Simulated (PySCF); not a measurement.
**Spin–spin coupling calculation of C7H9F**

- system: C7H9F, SMILES C=C(C)[C@@H]1[C@H]2[C@@H](F)[C@@H]12
- method: PBE0/6-31++G** indirect spin-spin coupling, non-relativistic, gas phase (PySCF 2.14.0)

The geometry comes from this level: GFN2-xTB. It belongs to a series of runs on one base structure; here: PBE0/6-31++G**; aux def2-universal-jkfit.

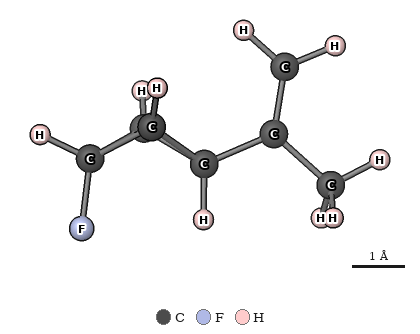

The structure as given in the input (ball-and-stick view, seen on its broad side). Bond lengths as drawn: C–C 1.33 to 1.51 Å, C–F 1.37 Å and C–H 1.07 to 1.09 Å.

**Summary**

```tsv
quantity	value
outcome	converged
total energy	−371.502995 hartree
HOMO	−7.02 eV
LUMO	−0.01 eV
dipole moment	1.92 D
hardware	1 CPU thread, shared host
wall time	41 s
peak memory	0.89 GiB
```

Settings chosen away from the usual ones: PBE0/6-31++G**; aux def2-universal-jkfit.

**Input file**
```
{"job": {"kind": "j", "xc": "PBE0", "basis": "6-31++G**", "scf": {"aux": "def2-universal-jkfit"}}, "charge": 0, "multiplicity": 1}
C      0.145599    -0.826669    -1.845828
C      0.292359    -0.953197    -0.534154
C      0.747732    -2.228135     0.107111
C      0.008633     0.159064     0.408962
C     -1.141516     1.089670     0.116301
C     -0.659855     2.226316     0.938245
F     -0.461667     2.056258     2.287237
C      0.262109     1.579815    -0.027250
H      0.351087    -1.641619    -2.518061
H     -0.183410     0.091762    -2.300987
H     -0.003039    -2.579349     0.814332
H      1.673048    -2.061751     0.657853
H      0.917252    -3.000387    -0.637954
H      0.199216    -0.084290     1.449507
H     -1.983150     0.978068    -0.532721
H     -1.027104     3.232535     0.767487
H      0.855708     1.973938    -0.823508
```

The first line tells a small driver script what to run in PySCF; the rest is the geometry in Å.

Run as:
```bash
OMP_NUM_THREADS=1 python <driver script> task.json out
```

**What the program printed**
```
final grid: 138408 points
cycle   1  E = -371.4431656302  dE =  1.351e+00  |g| = 5.110e-01  |ddm| = 1.007e+01
cycle   2  E = -371.4201669510  dE =  2.300e-02  |g| = 6.568e-01  |ddm| = 1.058e+01
cycle   3  E = -371.5017779099  dE = -8.161e-02  |g| = 7.752e-02  |ddm| = 3.981e+00
cycle   4  E = -371.5028026065  dE = -1.025e-03  |g| = 2.894e-02  |ddm| = 1.022e+00
cycle   5  E = -371.5029873536  dE = -1.847e-04  |g| = 5.479e-03  |ddm| = 3.799e-01
cycle   6  E = -371.5029935756  dE = -6.222e-06  |g| = 2.321e-03  |ddm| = 5.156e-02
cycle   7  E = -371.5029948347  dE = -1.259e-06  |g| = 1.665e-04  |ddm| = 1.120e-02
cycle   8  E = -371.5029948409  dE = -6.164e-09  |g| = 6.540e-05  |ddm| = 1.679e-03
cycle   9  E = -371.5029948418  dE = -9.189e-10  |g| = 2.943e-05  |ddm| = 7.538e-04
converged SCF energy = -371.5029948418

Indirect spin-spin couplings (Hz)
  i      j    bonds     total        FC       PSO       DSO        SD
  0 C    1 C    1     86.820    94.648    -8.032     0.204         -
  0 C    2 C    2     -0.334    -0.052    -0.238    -0.044         -
  0 C    3 C    2     -2.306    -2.197    -0.105    -0.005         -
  0 C    4 C    3      4.283     4.358    -0.100     0.026         -
  0 C    5 C    4     -0.281    -0.162    -0.064    -0.055         -
  0 C    6 F    5      0.264     0.499    -0.033    -0.227     0.025
  0 C    7 C    3      4.138     4.201    -0.090     0.027         -
  0 C    8 H    1    169.646   168.613     0.328     0.705         -
  0 C    9 H    1    166.121   165.030     0.326     0.764         -
  0 C   10 H    3      8.264     8.484     0.171    -0.391         -
  0 C   11 H    3      8.302     8.523     0.165    -0.386         -
  0 C   12 H    3      4.567     4.839    -0.304     0.032         -
  0 C   13 H    3      3.978     4.193     0.271    -0.486         -
  0 C   14 H    4     -0.251    -0.240    -0.137     0.125         -
  0 C   15 H    5     -0.355    -0.254     0.130    -0.230         -
  0 C   16 H    4     -0.196    -0.181    -0.148     0.132         -
  1 C    2 C    1     55.951    56.780    -1.058     0.228         -
  1 C    3 C    1     71.557    72.667    -1.418     0.309         -
  1 C    4 C    2     -2.055    -1.995    -0.097     0.037         -
  1 C    5 C    3      5.743     5.832    -0.028    -0.061         -
  1 C    6 F    4     -0.311    -0.308     0.173    -0.166    -0.010
  1 C    7 C    2     -1.824    -1.766    -0.093     0.036         -
  1 C    8 H    2     -4.819    -2.983    -1.436    -0.400         -
  1 C    9 H    2     -5.546    -3.659    -1.521    -0.366         -
  1 C   10 H    2     -9.525    -9.508     0.019    -0.037         -
  1 C   11 H    2     -9.634    -9.622     0.027    -0.039         -
  1 C   12 H    2     -4.241    -3.907    -0.237    -0.097         -
  1 C   13 H    2     -0.332    -0.073    -0.264     0.005         -
  1 C   14 H    3      0.852     0.863    -0.033     0.023         -
  1 C   15 H    4      2.047     2.194     0.192    -0.339         -
  1 C   16 H    3      0.783     0.813    -0.044     0.013         -
  2 C    3 C    2      3.897     3.995    -0.132     0.034         -
  2 C    4 C    3      1.346     1.347     0.042    -0.043         -
  2 C    7 C    3      1.509     1.515     0.040    -0.046         -
  2 C    8 H    3      5.923     6.024    -0.082    -0.019         -
  2 C    9 H    3      9.072     9.315     0.249    -0.492         -
  2 C   10 H    1    141.889   140.225     0.980     0.684         -
  2 C   11 H    1    141.982   140.319     0.981     0.682         -
  2 C   12 H    1    143.718   142.114     0.930     0.673         -
  2 C   13 H    3      3.322     3.214    -0.101     0.209         -
  2 C   14 H    4     -0.195    -0.135     0.137    -0.197         -
  2 C   15 H    5      0.406     0.480     0.205    -0.279         -
  2 C   16 H    4     -0.212    -0.146     0.145    -0.210         -
  3 C    4 C    1     36.771    37.496    -1.002     0.278         -
  3 C    5 C    2     -4.026    -3.866    -0.210     0.050         -
  3 C    6 F    3      7.607     8.568    -1.053     0.115    -0.023
  3 C    7 C    1     37.283    38.013    -1.008     0.278         -
  3 C    8 H    3      8.257     8.464     0.212    -0.420         -
  3 C    9 H    3      5.345     5.326    -0.069     0.089         -
  3 C   10 H    3      2.655     2.633    -0.131     0.152         -
  3 C   11 H    3      2.545     2.530    -0.123     0.138         -
  3 C   12 H    3      8.960     9.092     0.219    -0.350         -
  3 C   13 H    1    182.615   181.221     0.127     1.267         -
  3 C   14 H    2      1.499     1.662     0.150    -0.313         -
  3 C   15 H    3      7.775     8.035     0.303    -0.563         -
  3 C   16 H    2      1.481     1.644     0.153    -0.316         -
  4 C    5 C    1     45.933    47.493    -1.844     0.284         -
  4 C    6 F    2     27.678    23.253     4.667    -0.104    -0.138
  4 C    7 C    1     -7.087    -6.807    -0.518     0.238         -
  4 C    8 H    4     -1.786    -1.699     0.172    -0.259         -
  4 C    9 H    4     -1.355    -1.514    -0.179     0.338         -
  4 C   10 H    4     -1.276    -1.263     0.026    -0.039         -
  4 C   11 H    4     -1.443    -1.368     0.158    -0.232         -
  4 C   12 H    4      0.217     0.283     0.188    -0.254         -
  4 C   13 H    2     -1.821    -1.918     0.227    -0.131         -
  4 C   14 H    1    208.107   207.252    -0.238     1.093         -
  4 C   15 H    2      0.495     0.848    -0.114    -0.238         -
  4 C   16 H    2     -3.279    -3.230     0.425    -0.474         -
  5 C    6 F    1   -225.260  -249.858    12.180     0.986    11.432
  5 C    7 C    1     45.959    47.510    -1.835     0.284         -
  5 C    8 H    5     -0.275    -0.162     0.184    -0.297         -
  5 C   13 H    3      7.568     7.610    -0.154     0.112         -
  5 C   14 H    2      1.350     1.599     0.079    -0.328         -
  5 C   15 H    1    200.340   199.472    -0.368     1.235         -
  5 C   16 H    2      1.311     1.559     0.078    -0.325         -
  6 F    7 C    2     27.909    23.390     4.741    -0.104    -0.118
  6 F    8 H    6      0.971     1.292     0.632    -0.958     0.005
  6 F    9 H    6      0.514     0.986     0.413    -0.816    -0.069
  6 F   12 H    6     -0.153     0.121     0.517    -0.765    -0.026
  6 F   13 H    4      4.531     3.245     0.007     1.516    -0.238
  6 F   14 H    3     -3.581    -4.407     2.160    -1.711     0.377
  6 F   15 H    2     67.819    65.619     5.802    -1.057    -2.545
  6 F   16 H    3     -3.574    -4.409     2.173    -1.710     0.372
  7 C    8 H    4     -1.598    -1.514     0.177    -0.261         -
  7 C    9 H    4     -1.176    -1.347    -0.190     0.361         -
  7 C   10 H    4     -1.305    -1.228     0.155    -0.233         -
  7 C   11 H    4     -1.215    -1.194     0.040    -0.061         -
  7 C   12 H    4      0.323     0.394     0.190    -0.261         -
  7 C   13 H    2     -1.693    -1.784     0.224    -0.132         -
  7 C   14 H    2     -3.232    -3.183     0.427    -0.475         -
  7 C   15 H    2      0.431     0.783    -0.115    -0.237         -
  7 C   16 H    1    207.678   206.810    -0.226     1.094         -
  8 H    9 H    2     -4.224    -3.555     2.540    -3.209         -
  8 H   10 H    4     -3.428    -2.999     0.776    -1.205         -
  8 H   11 H    4     -3.517    -3.098     0.755    -1.174         -
  8 H   13 H    4      0.878     1.478     1.160    -1.759         -
  8 H   14 H    5     -0.177     0.094     0.490    -0.761         -
  8 H   15 H    6     -0.229     0.105     0.732    -1.065         -
  8 H   16 H    5     -0.202     0.074     0.504    -0.780         -
  9 H   10 H    4     -3.244    -2.642     1.094    -1.696         -
  9 H   11 H    4     -3.386    -2.784     1.091    -1.692         -
  9 H   12 H    4     -0.377     0.261     0.998    -1.637         -
  9 H   13 H    4     -0.649    -0.063     1.183    -1.769         -
  9 H   14 H    5      0.624     0.119    -1.046     1.551         -
  9 H   16 H    5      0.635     0.075    -1.161     1.721         -
 10 H   11 H    2    -20.297   -19.851     2.048    -2.493         -
 10 H   12 H    2    -15.533   -14.955     2.039    -2.616         -
 10 H   13 H    4      0.225    -0.211    -0.876     1.311         -
 10 H   15 H    6     -0.245     0.048     0.671    -0.965         -
 10 H   16 H    5     -0.202     0.167     0.811    -1.180         -
 11 H   12 H    2    -15.653   -15.079     2.042    -2.616         -
 11 H   13 H    4      0.218    -0.213    -0.870     1.302         -
 11 H   14 H    5     -0.186     0.181     0.807    -1.174         -
 11 H   15 H    6     -0.249     0.048     0.680    -0.977         -
 12 H   14 H    5     -0.263    -0.002     0.573    -0.834         -
 12 H   16 H    5     -0.283    -0.010     0.600    -0.872         -
 13 H   14 H    3     -1.576    -0.846     1.541    -2.271         -
 13 H   15 H    4     -1.236    -0.471     1.377    -2.142         -
 13 H   16 H    3     -1.575    -0.843     1.544    -2.276         -
 14 H   15 H    3      1.529     1.834     0.548    -0.853         -
 14 H   16 H    3      7.210     7.749     1.016    -1.555         -
 15 H   16 H    3      1.578     1.878     0.539    -0.839         -
```

Hardware used: one thread of Intel Xeon Platinum 8488C. The machine was shared with other jobs.
